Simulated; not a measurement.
**C4H7ClSi (SMILES C#C[Si](C)(C)Cl): density, localisation and related maps**

```xyz
13

C     0.7747   -0.8322    0.9822
C    -0.0542   -0.2404    0.2943
C    -2.9186    0.7768    0.2332
C    -1.5359   -0.3014   -2.3597
Cl   -0.6035    2.5373   -1.1532
Si   -1.3213    0.6110   -0.7354
H     1.5087   -1.3480    1.5880
H    -3.6794    1.3177   -0.3647
H    -3.3167   -0.2262    0.4900
H    -2.7481    1.3365    1.1737
H    -0.5731   -0.3603   -2.9043
H    -1.8968   -1.3338   -2.1743
H    -2.2721    0.2212   -3.0030
```

Geometry: PBE-D3(BJ)/def2-SVP.

Computed with isolated molecule in a Gaussian basis; Kohn-Sham density functional theory, functional PBE0.

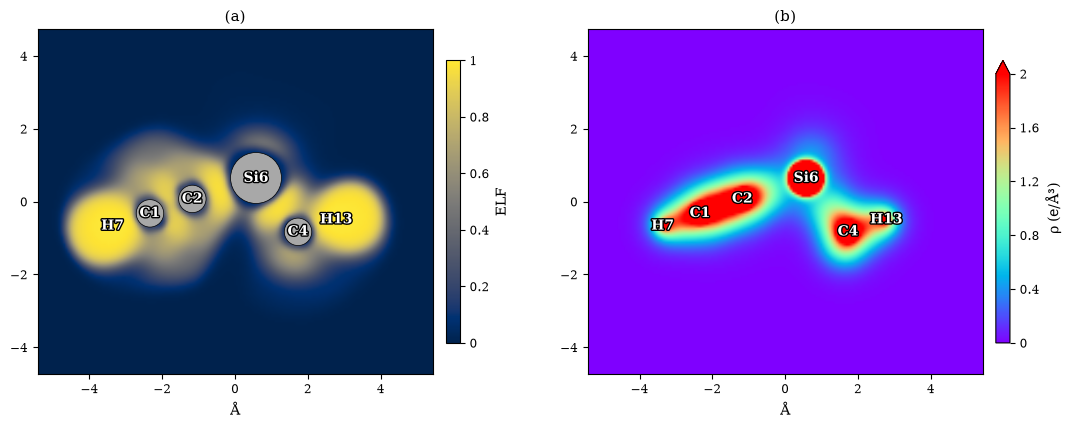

Figure 1. (a) electron localisation function; (b) total electron density on the plane of atoms C2, Si6 and C4. Grey discs cover the atomic cores in the ELF map.

Q: What do the fields say about this system?

A: The section cuts through C, Si and H sites.
C–C (1.23 Å): the density is about 2.6 e/Å³ at the midpoint; the ELF peaks at about 0.85 between the atoms (a multiple bond).
C–Si (1.84 Å): ρ is about 0.95 e/Å³ halfway; the ELF peaks at about 0.95 between the atoms (a covalent bond).
C–H (1.08 Å): ρ is about 2 e/Å³ halfway; the ELF climbs to about 1 towards the hydrogen, as it does in any bond to H (a covalent bond by its length).

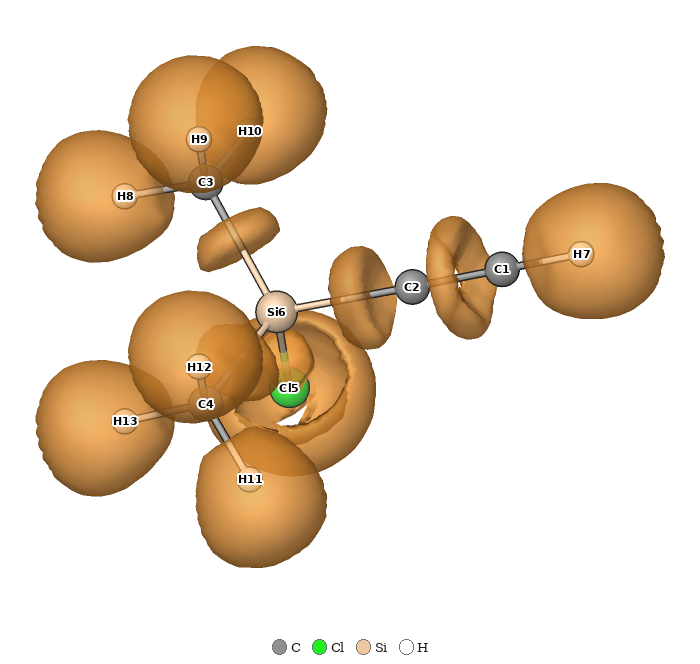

Figure 2. Isosurface of the electron localisation function at 0.85 (orange), seen at an oblique angle. Only the valence region is drawn (cores and ρ < 0.01 e/Å³ removed).

Q: Identify the bonds, lone pairs and shells in this picture.

A: At this value the surface marks out one region between bonded Cl–Si atoms (shared pairs), one region between bonded C–C atoms (shared pairs), three regions between bonded C–Si atoms (shared pairs), seven regions around hydrogen nuclei and one ring or bowl of non-bonding electrons around Cl.

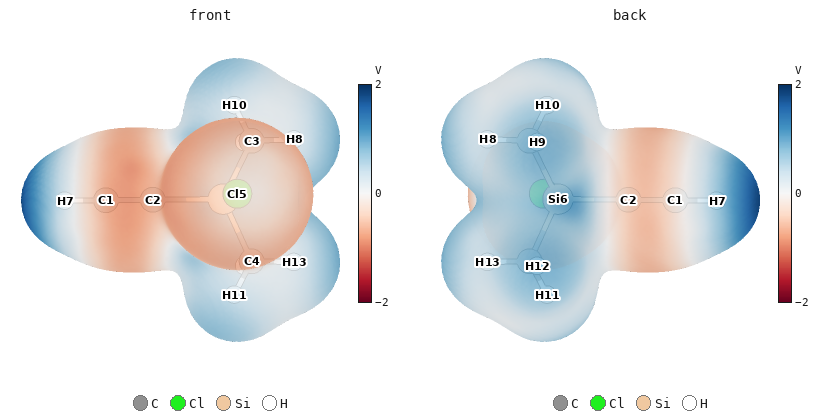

Figure 3. The molecular electrostatic potential painted on the density surface at 0.002 e/bohr³, seen from the front and from behind; red is negative and blue positive.

Q: Describe the electrostatic potential map.

A: The most negative region (about −0.9 V) lies over C1, C2 and Cl5, the most positive (about +1.8 V) over H7.

Q: What dipole moment does the calculation give?

A: Its dipole moment is 2.29 D.

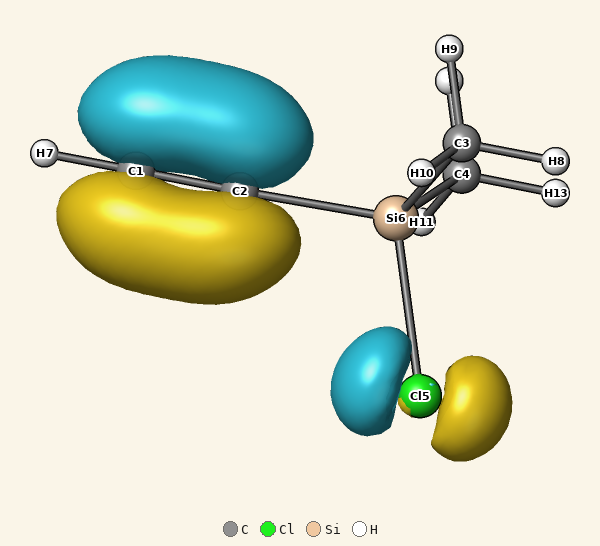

Figure 4. The HOMO−1 at ±0.15 Å⁻³ᐟ² (yellow and cyan are the two phases), seen from one side.

Q: What is the character of this orbital?

A: Its weight (Hirshfeld) is mainly on C1 (about 40 %), C2 (about 40 %) and Cl5 (about 15 %); π-bonding across C1–C2. Its energy is −8.33 eV.

Timing: the run behind this (13 atoms in its input) took 4.2 s of wall time on 2 threads of Intel Xeon 6975P-C (Granite Rapids). Launch command: `dft run input.yaml --threads 2 --pin off --max-ram 5220MiB --events-out events.jsonl --progress --plain --runs-dir runs`. The host was shared with other jobs. The program was a development build.
